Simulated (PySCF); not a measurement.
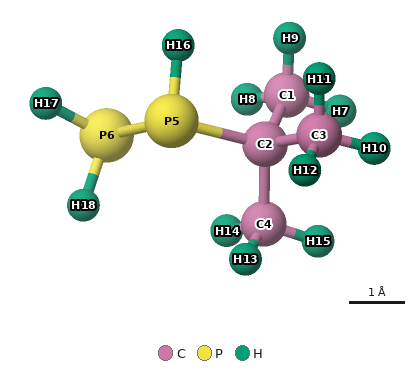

*The structure (ball-and-stick view, seen at a tilt; atoms are numbered from 1 in the order of the input).*

Bond lengths as drawn: C–C 1.53 Å, C–H 1.09 Å, C–P 1.89 Å, H–P 1.39 to 1.40 Å and P–P 2.16 Å.

## C4H12P2: excited-state calculation

The run: excited-state calculation of C4H12P2, SMILES CC(C)(C)PP. Method and program: TDDFT WP04/pcseg-1, vertical, gas phase, core orbitals frozen in the response (PySCF 2.14.0).

The geometry comes from this level: GFN2-xTB. It belongs to a series of runs on one base structure; here: WP04/pcseg-1; 25 states; aux def2-qzvpp-jkfit; conv 1e-06.

### What the program printed
```
final grid: 133152 points
cycle   1  E = -853.6533481084  dE =  2.625e-01  |g| = 5.806e-01  |ddm| = 4.180e+00
cycle   2  E = -853.5830241036  dE =  7.032e-02  |g| = 7.689e-01  |ddm| = 1.460e+00
cycle   3  E = -853.7474534653  dE = -1.644e-01  |g| = 1.041e-01  |ddm| = 8.956e-01
cycle   4  E = -853.7502566933  dE = -2.803e-03  |g| = 3.003e-02  |ddm| = 1.621e-01
cycle   5  E = -853.7504711800  dE = -2.145e-04  |g| = 6.127e-03  |ddm| = 3.088e-02
cycle   6  E = -853.7504826054  dE = -1.143e-05  |g| = 1.244e-03  |ddm| = 1.267e-02
cycle   7  E = -853.7504830975  dE = -4.921e-07  |g| = 3.037e-04  |ddm| = 2.551e-03
converged SCF energy = -853.7504830975

Static polarisability (au): isotropic 88.517, principal 76.461 82.910 106.180

Singlet excitations
state   eV       nm        f      main configurations
  1   5.7850    214.3   0.14219   H->L 0.80, H->L+1 0.09
  2   6.0302    205.6   0.03874   H->L+1 0.89
  3   6.0874    203.7   0.06002   H->L+2 0.88, H->L 0.08
  4   6.4813    191.3   0.02264   H->L+3 0.96
  5   7.4365    166.7   0.04251   H->L+4 0.81, H-1->L 0.12
  6   7.5827    163.5   0.12535   H-1->L 0.75, H->L+4 0.12
  7   7.7353    160.3   0.01623   H->L+5 0.59, H-1->L+1 0.29
  8   7.7929    159.1   0.01076   H-1->L+1 0.56, H->L+5 0.35
  9   7.8959    157.0   0.01678   H-1->L+2 0.86
 10   7.9980    155.0   0.02390   H-2->L 0.82
 11   8.3627    148.3   0.01408   H->L+6 0.88
 12   8.3776    148.0   0.00769   H-2->L+1 0.59, H-3->L 0.24
 13   8.4816    146.2   0.17281   H-1->L+3 0.57, H-2->L+2 0.12, H-3->L 0.10
 14   8.5008    145.9   0.04741   H->L+7 0.59, H-3->L 0.17, H-2->L+1 0.10
 15   8.5491    145.0   0.03369   H->L+7 0.33, H-3->L 0.24, H-4->L 0.15
 16   8.6173    143.9   0.04538   H->L+8 0.89
 17   8.6431    143.4   0.01161   H-4->L 0.71
 18   8.7217    142.2   0.08018   H-2->L+2 0.54, H-5->L 0.12
 19   8.8064    140.8   0.05900   H->L+9 0.65, H-5->L 0.11
 20   8.8736    139.7   0.01905   H-3->L+1 0.72
 21   8.9267    138.9   0.01210   H-2->L+3 0.88
 22   8.9507    138.5   0.07466   H-4->L+1 0.40, H-5->L 0.30
 23   9.0301    137.3   0.13490   H-4->L+1 0.55, H-5->L 0.20
 24   9.0836    136.5   0.05626   H-3->L+2 0.60, H-5->L+1 0.10
 25   9.2117    134.6   0.03434   H->L+10 0.84
```

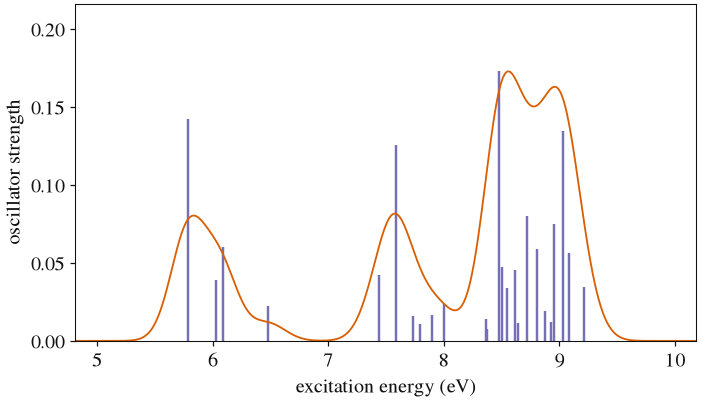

*Computed excitations as sticks (degenerate states added up, dark ones marked on the axis), with a Gaussian envelope of 0.35 eV full width at half maximum, scaled to the tallest.*

Of the 25 states the lowest lies at 5.79 eV (f = 0.142); the strongest line is at 8.48 eV, or 146 nm (f = 0.173).

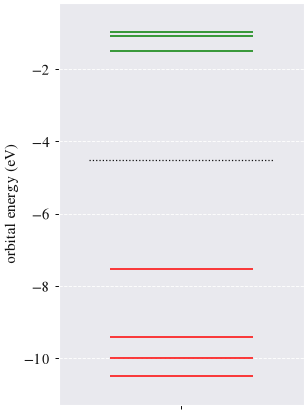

*Orbital energies near the frontier; the dotted line parts filled from empty levels, and levels within 0.02 eV of each other stand side by side.*

Highest filled −7.54 eV, lowest empty −1.51 eV, 6.03 eV apart.

The run was set up as follows.

### The input
```
{"job": {"kind": "uv", "xc": "WP04", "basis": "pcseg-1", "nstates": 25, "ntriplets": 0, "tda": false, "scf": {"aux": "def2-qzvpp-jkfit", "conv": 1e-06}}, "charge": 0, "multiplicity": 1}
C      0.154189    -1.238286    -0.900786
C     -0.415667    -0.131784    -0.017675
C     -1.757797    -0.572947     0.569150
C     -0.599130     1.147639    -0.833056
P      0.719355     0.268842     1.444069
P      2.522248     0.804079     0.383276
H     -0.513439    -1.419105    -1.742651
H      1.131282    -0.957011    -1.293578
H      0.259161    -2.167169    -0.342172
H     -2.462268    -0.799977    -0.229573
H     -1.634157    -1.463660     1.183265
H     -2.180705     0.213861     1.191014
H     -0.953228     1.960847    -0.199488
H      0.347202     1.447093    -1.287077
H     -1.325820     0.989333    -1.628644
H      1.138636    -1.052974     1.652390
H      3.273322     0.801976     1.557223
H      2.288056     2.175560     0.482656
```

The first line tells a small driver script what to run in PySCF; the rest is the geometry in Å.

Command:
```bash
OMP_NUM_THREADS=1 python <driver script> task.json out
```

### Summary

```json
{"quantity": "outcome", "value": "converged"}
{"quantity": "total energy", "value": "−853.750483 hartree"}
{"quantity": "HOMO", "value": "−7.54 eV"}
{"quantity": "LUMO", "value": "−1.51 eV"}
{"quantity": "dipole moment", "value": "0.71 D"}
{"quantity": "mean polarisability", "value": "88.52 a.u."}
{"quantity": "lowest excitation", "value": "5.79 eV"}
{"quantity": "hardware", "value": "1 CPU thread, shared host"}
{"quantity": "wall time", "value": "45 s"}
{"quantity": "peak memory", "value": "0.68 GiB"}
```

### Notes

Settings noted for this run: WP04/pcseg-1; 25 states; aux def2-qzvpp-jkfit; conv 1e-06.

Hardware used: one thread of Intel Xeon Platinum 8259CL. The machine was shared with other jobs.
